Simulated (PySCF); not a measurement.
# CH₆Cl₂GeSi: core binding energies at several levels of theory, part 3 of 4

PySCF 2.14.0. Atoms count from 0.

### Step 7. Core holes by ΔSCF: HF, X2C

Job settings and geometry (Å):

```
{"job": {"kind": "xps", "xc": "HF"}, "charge": 0, "multiplicity": 1}
Cl    -1.139575    -2.130722     0.658611
C     -1.607503    -0.619866    -0.187024
Si    -0.390930     0.707291     0.384512
Cl    -0.805067     2.443159    -0.688964
Ge     1.836714     0.041618    -0.107928
H     -2.649008    -0.383637     0.073987
H     -1.547140    -0.795574    -1.270419
H     -0.625058     0.990169     1.828575
H      2.329417    -1.054274     0.849264
H      2.765583     1.263730    -0.003160
H      1.869871    -0.486702    -1.553698
```

Level: delta-SCF UKS HF, pcX-2 on the ionised atom, pcseg-1 elsewhere, spin-free X2C.

The program printed:

```text
ground state, core basis on atom 0 (Cl), 167 functions
  cycle   1  E = -3344.76768887  |g| = 4.74e-01
  cycle   2  E = -3344.83508645  |g| = 2.65e-01
  cycle   3  E = -3344.85324645  |g| = 4.62e-02
  cycle   4  E = -3344.85444355  |g| = 1.13e-02
  cycle   5  E = -3344.85450284  |g| = 3.10e-03
  cycle   6  E = -3344.85450926  |g| = 9.99e-04
  cycle   7  E = -3344.85450996  |g| = 2.93e-04
  E(ground) = -3344.85450996 Eh
hole in Cl 1s of atom 0
  cycle   1  E = -3239.63580621  |g| = 5.42e+00
  cycle   2  E = -3240.73306733  |g| = 1.15e+00
  cycle   3  E = -3240.85552447  |g| = 1.16e-01
  cycle   4  E = -3240.85877243  |g| = 2.23e-02
  cycle   5  E = -3240.85900754  |g| = 6.05e-03
  cycle   6  E = -3240.85904227  |g| = 2.39e-03
  cycle   7  E = -3240.85905027  |g| = 8.85e-04
  cycle   8  E = -3240.85905174  |g| = 3.85e-04
  E(ion) = -3240.85905174 Eh   <S^2> = 0.7530   hole on atom = 1.000   binding energy = 2829.861 eV
hole in Cl 2p of atom 0
  cycle   1  E = -3336.81796789  |g| = 1.63e+00
  cycle   2  E = -3337.22058326  |g| = 5.65e-01
  cycle   3  E = -3337.27286153  |g| = 3.50e-02
  cycle   4  E = -3337.27379671  |g| = 1.55e-02
  cycle   5  E = -3337.27402697  |g| = 7.81e-03
  cycle   6  E = -3337.27412345  |g| = 3.62e-03
  cycle   7  E = -3337.27415062  |g| = 1.66e-03
  cycle   8  E = -3337.27415782  |g| = 6.27e-04
  cycle   9  E = -3337.27415884  |g| = 1.88e-04
  E(ion) = -3337.27415884 Eh   <S^2> = 0.7642   hole on atom = 1.001   binding energy = 206.272 eV
  2p3/2 = 205.709 eV   2p1/2 = 207.315 eV
ground state, core basis on atom 1 (C), 156 functions
  cycle   1  E = -3344.67327381  |g| = 2.93e-02
  cycle   2  E = -3344.67340309  |g| = 6.50e-03
  cycle   3  E = -3344.67341437  |g| = 2.96e-03
  cycle   4  E = -3344.67341719  |g| = 6.23e-04
  cycle   5  E = -3344.67341745  |g| = 1.93e-04
  E(ground) = -3344.67341745 Eh
hole in C 1s of atom 1
  cycle   1  E = -3333.36655528  |g| = 1.49e+00
  cycle   2  E = -3333.64210091  |g| = 9.15e-01
  cycle   3  E = -3333.93292406  |g| = 1.39e-01
  cycle   4  E = -3333.94205614  |g| = 2.72e-02
  cycle   5  E = -3333.94291353  |g| = 1.67e-02
  cycle   6  E = -3333.94360299  |g| = 1.03e-02
  cycle   7  E = -3333.94400453  |g| = 5.03e-03
  cycle   8  E = -3333.94410546  |g| = 2.54e-03
  cycle   9  E = -3333.94413002  |g| = 1.29e-03
  cycle  10  E = -3333.94413638  |g| = 4.22e-04
  E(ion) = -3333.94413638 Eh   <S^2> = 0.8161   hole on atom = 1.000   binding energy = 291.959 eV
ground state, core basis on atom 2 (Si), 167 functions
  cycle   1  E = -3344.73924633  |g| = 7.40e-02
  cycle   2  E = -3344.73949859  |g| = 9.70e-03
  cycle   3  E = -3344.73951731  |g| = 3.81e-03
  cycle   4  E = -3344.73952147  |g| = 8.43e-04
  cycle   5  E = -3344.73952184  |g| = 2.60e-04
  E(ground) = -3344.73952184 Eh
hole in Si 1s of atom 2
  cycle   1  E = -3275.73958936  |g| = 4.32e+00
  cycle   2  E = -3276.65003175  |g| = 1.07e+00
  cycle   3  E = -3276.79809011  |g| = 1.53e-01
  cycle   4  E = -3276.80897847  |g| = 4.34e-02
  cycle   5  E = -3276.81012644  |g| = 6.99e-03
  cycle   6  E = -3276.81019272  |g| = 3.27e-03
  cycle   7  E = -3276.81020858  |g| = 1.75e-03
  cycle   8  E = -3276.81021663  |g| = 8.72e-04
  cycle   9  E = -3276.81021922  |g| = 3.50e-04
  E(ion) = -3276.81021922 Eh   <S^2> = 0.7551   hole on atom = 1.000   binding energy = 1848.450 eV
hole in Si 2p of atom 2
  cycle   1  E = -3340.45361627  |g| = 1.21e+00
  cycle   2  E = -3340.72327773  |g| = 4.73e-01
  cycle   3  E = -3340.78891752  |g| = 6.24e-02
  cycle   4  E = -3340.79132028  |g| = 2.01e-02
  cycle   5  E = -3340.79170563  |g| = 7.15e-03
  cycle   6  E = -3340.79180752  |g| = 4.19e-03
  cycle   7  E = -3340.79184808  |g| = 2.23e-03
  cycle   8  E = -3340.79186520  |g| = 8.05e-04
  cycle   9  E = -3340.79186726  |g| = 2.41e-04
  E(ion) = -3340.79186726 Eh   <S^2> = 0.7636   hole on atom = 1.002   binding energy = 107.421 eV
  2p3/2 = 107.200 eV   2p1/2 = 107.794 eV
ground state, core basis on atom 3 (Cl), 167 functions
  cycle   1  E = -3344.85322574  |g| = 1.15e-01
  cycle   2  E = -3344.85342295  |g| = 9.37e-03
  cycle   3  E = -3344.85343280  |g| = 2.35e-03
  cycle   4  E = -3344.85343419  |g| = 6.80e-04
  cycle   5  E = -3344.85343449  |g| = 2.35e-04
  E(ground) = -3344.85343449 Eh
hole in Cl 1s of atom 3
  cycle   1  E = -3239.64309329  |g| = 5.42e+00
  cycle   2  E = -3240.75133331  |g| = 1.15e+00
  cycle   3  E = -3240.86795087  |g| = 1.04e-01
  cycle   4  E = -3240.86999621  |g| = 1.35e-02
  cycle   5  E = -3240.87007803  |g| = 3.67e-03
  cycle   6  E = -3240.87008995  |g| = 1.49e-03
  cycle   7  E = -3240.87009234  |g| = 5.32e-04
  cycle   8  E = -3240.87009273  |g| = 1.70e-04
  E(ion) = -3240.87009273 Eh   <S^2> = 0.7527   hole on atom = 1.000   binding energy = 2829.531 eV
hole in Cl 2p of atom 3
  cycle   1  E = -3336.82406861  |g| = 1.63e+00
  cycle   2  E = -3337.23441404  |g| = 5.59e-01
  cycle   3  E = -3337.28235333  |g| = 2.86e-02
  cycle   4  E = -3337.28288076  |g| = 9.50e-03
  cycle   5  E = -3337.28297156  |g| = 4.25e-03
  cycle   6  E = -3337.28299533  |g| = 1.69e-03
  cycle   7  E = -3337.28299938  |g| = 6.42e-04
  cycle   8  E = -3337.28300007  |g| = 2.66e-04
  E(ion) = -3337.28300007 Eh   <S^2> = 0.7581   hole on atom = 1.001   binding energy = 206.002 eV
  2p3/2 = 205.449 eV   2p1/2 = 207.055 eV
```

It took 56 s on 1 thread of Arm Neoverse V1, shared host; peak memory 0.65 GiB.

Binding energies by hole, beside the orbital energy of the ground state; the difference holds orbital relaxation and, for a density functional, its self-interaction error:

```
       hole  stands for                     environment  ΔSCF (eV; 2p as the shell's mean)  −ε (eV)   ⟨S²⟩
Cl1s on Cl0         Cl0            chlorine bonded to C                            2829.86   2863.1  0.753
Cl2p on Cl0         Cl0            chlorine bonded to C                             206.24    218.7  0.764
  C1s on C1          C1     sp3 CH2 bonded to Cl and Si                             291.96    307.7  0.816
Si1s on Si2         Si2  silicon bonded to C, Cl, Ge, H                            1848.45   1877.6  0.755
Si2p on Si2         Si2  silicon bonded to C, Cl, Ge, H                             107.40    116.6  0.764
Cl1s on Cl3         Cl3           chlorine bonded to Si                            2829.53   2862.9  0.753
Cl2p on Cl3         Cl3           chlorine bonded to Si                             205.98    218.5  0.758
```

With the spin-orbit splitting: Cl0 2p3/2 205.71, 2p1/2 207.31 eV; Si2 2p3/2 107.20, 2p1/2 107.79 eV; Cl3 2p3/2 205.45, 2p1/2 207.05 eV. The table gives each 2p level as the mean over the whole 2p shell (two parts 2p3/2, one part 2p1/2), which differs a little from the single hole in the log.

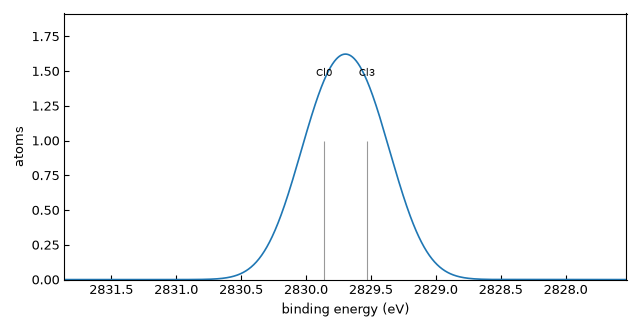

The Cl1s photoelectron lines, weighted by the number of atoms. Lines are broadened to a width of 0.60 eV (Gaussian).

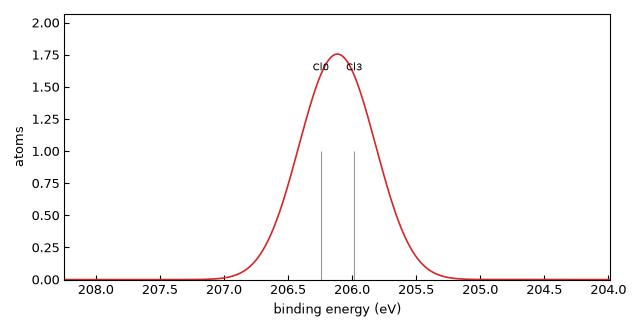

The Cl2p photoelectron lines, weighted by the number of atoms. Lines are broadened to a width of 0.60 eV (Gaussian).

### Step 8. Core holes by ΔSCF: SCAN, X2C

Settings changed since step 7:

```diff
@@ -1,2 +1,2 @@
-{"job": {"kind": "xps", "xc": "HF"}, "charge": 0, "multiplicity": 1}
+{"job": {"kind": "xps", "basis": "pcX-1"}, "charge": 0, "multiplicity": 1}
 Cl    -1.139575    -2.130722     0.658611
```

Level: delta-SCF UKS SCAN, pcX-1 on the ionised atom, pcseg-1 elsewhere, spin-free X2C.

The program printed:

```text
ground state, core basis on atom 0 (Cl), 147 functions
  cycle   1  E = -3348.86664378  |g| = 3.17e-01
  cycle   2  E = -3348.85788196  |g| = 3.50e-01
  cycle   3  E = -3348.89426303  |g| = 5.12e-02
  cycle   4  E = -3348.89508922  |g| = 2.09e-02
  cycle   5  E = -3348.89520145  |g| = 3.67e-03
  cycle   6  E = -3348.89520272  |g| = 1.13e-03
  cycle   7  E = -3348.89520200  |g| = 2.16e-04
  E(ground) = -3349.05581651 Eh
hole in Cl 1s of atom 0
  cycle   1  E = -3243.68390539  |g| = 5.47e+00
  cycle   2  E = -3243.00030636  |g| = 2.37e+00
  cycle   3  E = -3240.02210969  |g| = 2.28e+00
  cycle   4  E = -3244.85336525  |g| = 3.49e-01
  cycle   5  E = -3244.84794695  |g| = 3.59e-01
  cycle   6  E = -3244.92619172  |g| = 4.80e-02
  cycle   7  E = -3244.92774682  |g| = 1.61e-02
  cycle   8  E = -3244.92791531  |g| = 4.66e-03
  cycle   9  E = -3244.92792969  |g| = 1.58e-03
  cycle  10  E = -3244.92792836  |g| = 5.78e-04
  cycle  11  E = -3244.92793070  |g| = 1.08e-04
  E(ion) = -3245.09545458 Eh   <S^2> = 0.7525   hole on atom = 1.000   binding energy = 2828.906 eV
hole in Cl 2p of atom 0
  cycle   1  E = -3340.81836596  |g| = 1.70e+00
  cycle   2  E = -3339.62621149  |g| = 1.61e+00
  cycle   3  E = -3340.67437905  |g| = 9.28e-01
  cycle   4  E = -3341.25308116  |g| = 1.96e-01
  cycle   5  E = -3341.27244744  |g| = 1.30e-01
  cycle   6  E = -3341.28134711  |g| = 2.42e-02
  cycle   7  E = -3341.28170963  |g| = 1.07e-02
  cycle   8  E = -3341.28179528  |g| = 2.61e-03
  cycle   9  E = -3341.28179730  |g| = 6.77e-04
  cycle  10  E = -3341.28179790  |g| = 2.45e-04
  E(ion) = -3341.44932670 Eh   <S^2> = 0.7516   hole on atom = 1.001   binding energy = 206.983 eV
  2p3/2 = 206.369 eV   2p1/2 = 208.012 eV
ground state, core basis on atom 1 (C), 135 functions
  cycle   1  E = -3348.71570447  |g| = 2.86e-02
  cycle   2  E = -3348.71557653  |g| = 3.30e-02
  cycle   3  E = -3348.71584714  |g| = 7.23e-03
  cycle   4  E = -3348.71585448  |g| = 3.38e-03
  cycle   5  E = -3348.71585464  |g| = 4.75e-04
  E(ground) = -3348.88912644 Eh
hole in C 1s of atom 1
  cycle   1  E = -3337.40553973  |g| = 1.51e+00
  cycle   2  E = -3334.78224530  |g| = 2.37e+00
  cycle   3  E = -3337.68226661  |g| = 6.57e-01
  cycle   4  E = -3337.93509279  |g| = 2.99e-01
  cycle   5  E = -3337.97564607  |g| = 1.40e-01
  cycle   6  E = -3337.98615489  |g| = 2.33e-02
  cycle   7  E = -3337.98650162  |g| = 6.69e-03
  cycle   8  E = -3337.98653740  |g| = 3.71e-03
  cycle   9  E = -3337.98655335  |g| = 1.44e-03
  cycle  10  E = -3337.98655309  |g| = 6.15e-04
  cycle  11  E = -3337.98655391  |g| = 3.01e-04
  E(ion) = -3338.15504073 Eh   <S^2> = 0.7768   hole on atom = 1.000   binding energy = 292.089 eV
ground state, core basis on atom 2 (Si), 147 functions
  cycle   1  E = -3348.81275913  |g| = 1.83e-01
  cycle   2  E = -3348.81228774  |g| = 6.08e-02
  cycle   3  E = -3348.81166915  |g| = 7.40e-02
  cycle   4  E = -3348.81317681  |g| = 6.71e-03
  cycle   5  E = -3348.81318796  |g| = 1.88e-03
  cycle   6  E = -3348.81318866  |g| = 1.71e-04
  E(ground) = -3348.94450546 Eh
hole in Si 1s of atom 2
  cycle   1  E = -3279.83447475  |g| = 4.35e+00
  cycle   2  E = -3279.50301844  |g| = 2.31e+00
  cycle   3  E = -3280.07600413  |g| = 1.08e+00
  cycle   4  E = -3280.82595872  |g| = 3.66e-01
  cycle   5  E = -3280.89750254  |g| = 1.50e-01
  cycle   6  E = -3280.90958427  |g| = 5.10e-02
  cycle   7  E = -3280.91098551  |g| = 1.18e-02
  cycle   8  E = -3280.91106666  |g| = 4.88e-03
  cycle   9  E = -3280.91108111  |g| = 1.50e-03
  cycle  10  E = -3280.91108521  |g| = 3.90e-04
  E(ion) = -3281.04783832 Eh   <S^2> = 0.7525   hole on atom = 1.000   binding energy = 1847.562 eV
hole in Si 2p of atom 2
  cycle   1  E = -3344.49147234  |g| = 1.24e+00
  cycle   2  E = -3344.02350382  |g| = 1.35e+00
  cycle   3  E = -3344.72235433  |g| = 3.97e-01
  cycle   4  E = -3344.82307377  |g| = 1.18e-01
  cycle   5  E = -3344.82917527  |g| = 6.39e-02
  cycle   6  E = -3344.83169304  |g| = 9.42e-03
  cycle   7  E = -3344.83173460  |g| = 4.25e-03
  cycle   8  E = -3344.83174883  |g| = 1.44e-03
  cycle   9  E = -3344.83174707  |g| = 3.45e-04
  E(ion) = -3344.97169714 Eh   <S^2> = 0.7518   hole on atom = 1.002   binding energy = 108.106 eV
  2p3/2 = 107.830 eV   2p1/2 = 108.455 eV
ground state, core basis on atom 3 (Cl), 147 functions
  cycle   1  E = -3348.89722964  |g| = 3.14e-01
  cycle   2  E = -3348.89703252  |g| = 5.14e-02
  cycle   3  E = -3348.89645933  |g| = 6.66e-02
  cycle   4  E = -3348.89782929  |g| = 8.09e-03
  cycle   5  E = -3348.89784352  |g| = 3.81e-03
  cycle   6  E = -3348.89784515  |g| = 5.40e-04
  cycle   7  E = -3348.89784881  |g| = 1.39e-04
  E(ground) = -3349.05541715 Eh
hole in Cl 1s of atom 3
  cycle   1  E = -3243.69136252  |g| = 5.47e+00
  cycle   2  E = -3244.11064387  |g| = 2.14e+00
  cycle   3  E = -3244.58721152  |g| = 7.87e-01
  cycle   4  E = -3244.88906312  |g| = 2.80e-01
  cycle   5  E = -3244.93645487  |g| = 1.14e-01
  cycle   6  E = -3244.94331478  |g| = 4.52e-02
  cycle   7  E = -3244.94424923  |g| = 1.90e-02
  cycle   8  E = -3244.94445712  |g| = 2.94e-03
  cycle   9  E = -3244.94446052  |g| = 9.89e-04
  cycle  10  E = -3244.94446111  |g| = 1.27e-04
  E(ion) = -3245.10908193 Eh   <S^2> = 0.7521   hole on atom = 1.000   binding energy = 2828.524 eV
hole in Cl 2p of atom 3
  cycle   1  E = -3340.82667845  |g| = 1.70e+00
  cycle   2  E = -3340.78614640  |g| = 1.25e+00
  cycle   3  E = -3341.21831338  |g| = 3.21e-01
  cycle   4  E = -3341.28584993  |g| = 1.32e-01
  cycle   5  E = -3341.29681818  |g| = 4.71e-02
  cycle   6  E = -3341.29791564  |g| = 1.64e-02
  cycle   7  E = -3341.29805838  |g| = 2.87e-03
  cycle   8  E = -3341.29806149  |g| = 1.09e-03
  cycle   9  E = -3341.29806223  |g| = 1.71e-04
  E(ion) = -3341.46279145 Eh   <S^2> = 0.7515   hole on atom = 1.001   binding energy = 206.606 eV
  2p3/2 = 206.013 eV   2p1/2 = 207.655 eV
```

Run time: 39 s. Hardware: 1 thread of Arm Neoverse V1, shared host; peak memory 0.51 GiB.

Binding energies by hole, beside the orbital energy of the ground state; the difference holds orbital relaxation and, for a density functional, its self-interaction error:

```
       hole  stands for                     environment  ΔSCF (eV; 2p as the shell's mean)  −ε (eV)   ⟨S²⟩
Cl1s on Cl0         Cl0            chlorine bonded to C                            2828.91   2764.0  0.753
Cl2p on Cl0         Cl0            chlorine bonded to C                             206.92    193.7  0.752
  C1s on C1          C1     sp3 CH2 bonded to Cl and Si                             292.09    275.4  0.777
Si1s on Si2         Si2  silicon bonded to C, Cl, Ge, H                            1847.56   1794.8  0.752
Si2p on Si2         Si2  silicon bonded to C, Cl, Ge, H                             108.04     97.6  0.752
Cl1s on Cl3         Cl3           chlorine bonded to Si                            2828.52   2763.9  0.752
Cl2p on Cl3         Cl3           chlorine bonded to Si                             206.56    193.6  0.751
```

With the spin-orbit splitting: Cl0 2p3/2 206.37, 2p1/2 208.01 eV; Si2 2p3/2 107.83, 2p1/2 108.46 eV; Cl3 2p3/2 206.01, 2p1/2 207.66 eV. The table gives each 2p level as the mean over the whole 2p shell (two parts 2p3/2, one part 2p1/2), which differs a little from the single hole in the log.

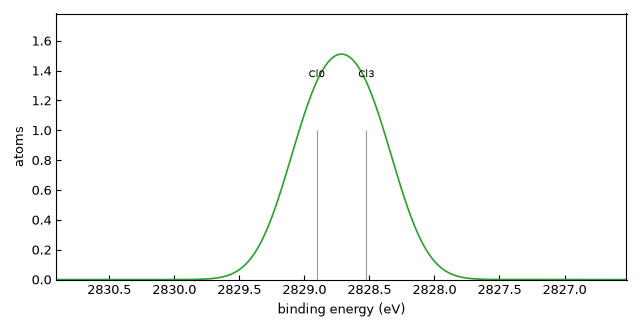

The Cl1s photoelectron lines, weighted by the number of atoms. Lines are broadened to a width of 0.60 eV (Gaussian).

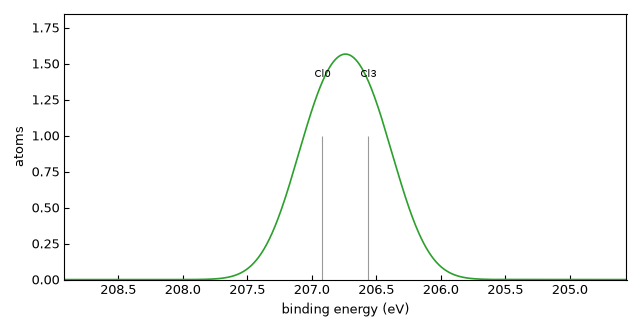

The Cl2p photoelectron lines, weighted by the number of atoms. Lines are broadened to a width of 0.60 eV (Gaussian).

(Continued in part 4 of 4.)
